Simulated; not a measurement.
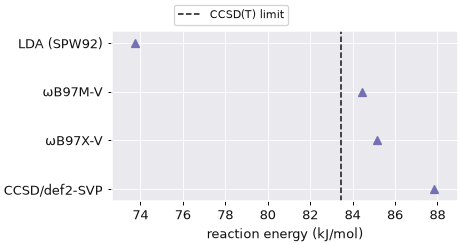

Electronic reaction energy of CH₂AlFO ([F][Al]1[CH2][O]1) + NH₃ (N) → CH₄AlNO ([NH2][Al]1[CH2][O]1) + HF (F) (SMILES in brackets) at several levels (functionals in def2-TZVPP unless a basis is named), isolated molecules at PBE0-D4 triple-zeta geometries, minima by their frequencies, no zero-point or thermal terms. The line is frozen-core CCSD(T) at the basis limit (MP2 extrapolated from triple and quadruple zeta, plus CCSD(T) less MP2 in a smaller set). The distance of CCSD/def2-SVP to the limit includes basis error.

What range do the values span, the line included?

Answer. From 73.8 kJ/mol (LDA (SPW92)) to 87.9 kJ/mol (CCSD/def2-SVP).

Which level comes closest to the line (CCSD(T) limit), and which misses most?

Answer. Closest ωB97M-V (84.4 kJ/mol), against 83.4 kJ/mol; farthest LDA (SPW92) (73.8 kJ/mol).
